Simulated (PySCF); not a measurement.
**BH6NSi: density, localisation and related maps**

Input

```
{"job": {"kind": "uv", "xc": "B3LYP", "basis": "def2-SVPD", "nstates": 8, "ntriplets": 3}, "charge": 0, "multiplicity": 1}
B      1.623942    -0.044513    -0.170040
Si    -0.217313     0.588484    -0.023632
N     -1.298293    -0.766471    -0.011005
H      1.945406    -1.136180     0.102678
H      2.475658     0.678852    -0.516989
H     -0.747150     1.383515    -1.146376
H     -0.409648     1.474133     1.157522
H     -2.290898    -0.600779     0.033442
H     -1.068142    -1.571047     0.549220
```

Command:

```sh
OMP_NUM_THREADS=1 python probes_run.py task.json out
```

Geometry: GFN2-xTB.

These are results of B3LYP/def2-SVPD, SCF density, gas phase (PySCF), not measurements.

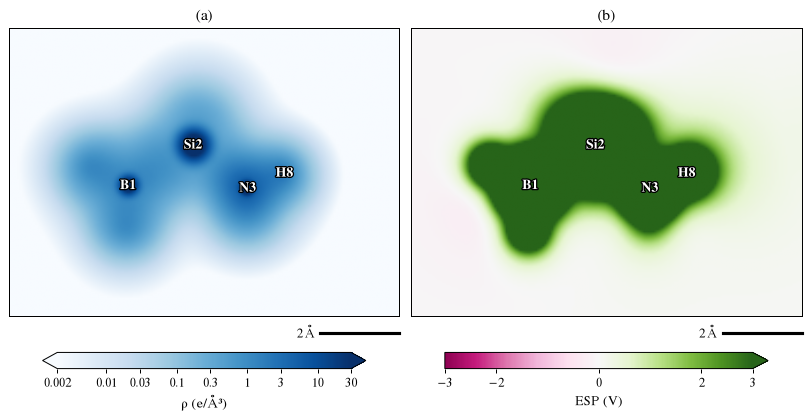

Figure 1. (a) total electron density; (b) molecular electrostatic potential on the plane of atoms B1, Si2 and N3.

Q: What do the fields say about this system?

A: Atoms in the plane: B, Si, N and H. Si–N (1.73 Å): the density is about 1.1 e/Å³ at the midpoint. Si–B (1.95 Å): ρ at the midpoint is about 0.88 e/Å³. N–H (1.01 Å): ρ at the midpoint is about 2.8 e/Å³. The potential has no marked negative region in this plane.

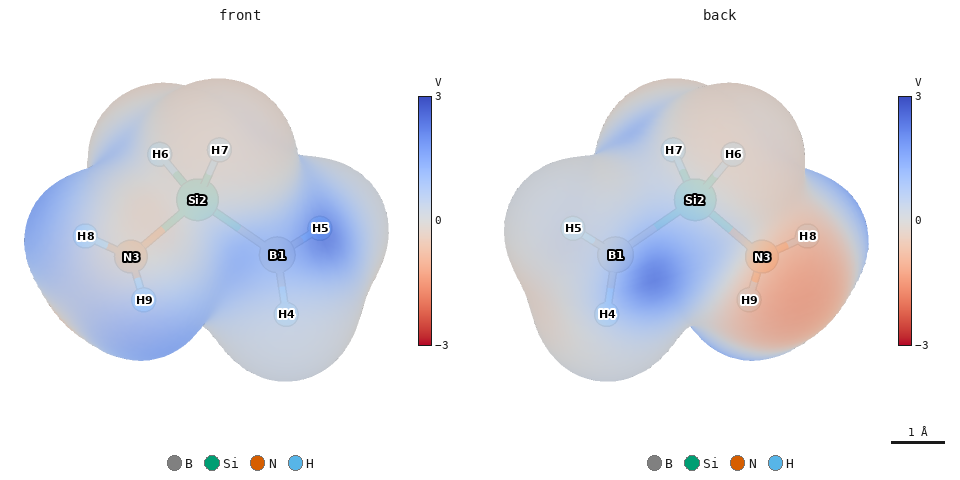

Figure 2. The electrostatic potential painted on the density surface at 0.002 e/bohr³, seen from the front and from behind; red is negative and blue positive.

Q: Describe the electrostatic potential map.

A: The most negative region (about −1.3 V, or −30 kcal/mol for a unit charge) lies over N3, the most positive (about +2.1 V, or +48 kcal/mol for a unit charge) over B1. N3 is a likely acceptor of a hydrogen bond.

Time and hardware: the TDDFT B3LYP/def2-SVPD run behind this (9 atoms in its input) took 11 s of wall time on one thread of Arm Neoverse N1, with a peak memory of 0.46 GiB. The host was shared with other jobs.
